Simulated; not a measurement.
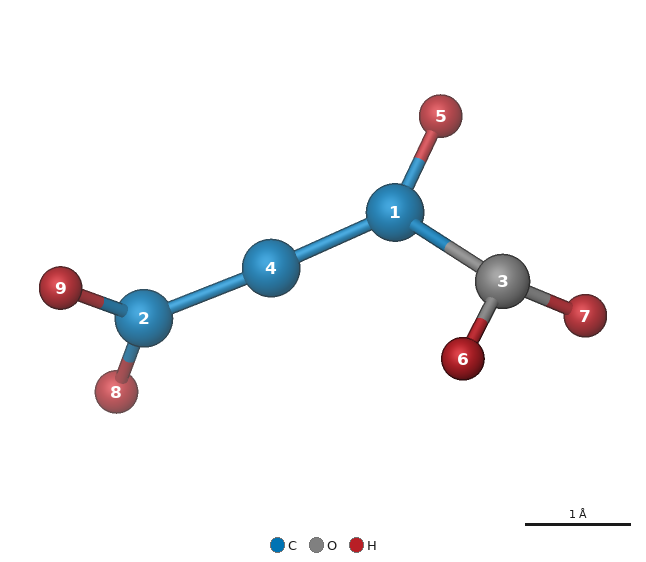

Orthographic view. Atoms fade into the background with distance from the viewer. State: charge +1, singlet. The computed structure is the end point of a PBE-D4/def2-SVP optimisation. No frequency run is at hand to confirm it as a minimum.

Give the geometry as a Z-matrix, atoms in numerical order, with these reference atoms: 2 to 1; 3 to 1, 2; 4 to 1, 3, 2; 5 to 1, 4, 3; 6 to 3, 1, 5; 7 to 3, 6, 1; 8 to 2, 4, 5; 9 to 2, 8, 4.

```
C  
C    1   2.620
O    1   1.516   2   120.1
C    1   1.305   3   118.7   2    -0.4
H    1   1.098   4   133.0   3  -174.6
H    3   0.990   1   112.6   5   168.8
H    3   0.991   6   109.2   1  -126.7
H    2   1.106   4   121.2   5    93.1
H    2   1.106   8   117.8   4   179.7
```

A run of the calculation behind this (9 atoms in its input) took 96 s (wall time) on 2 threads of Intel Xeon Platinum 8259CL. The host was shared, and the program was a development build.
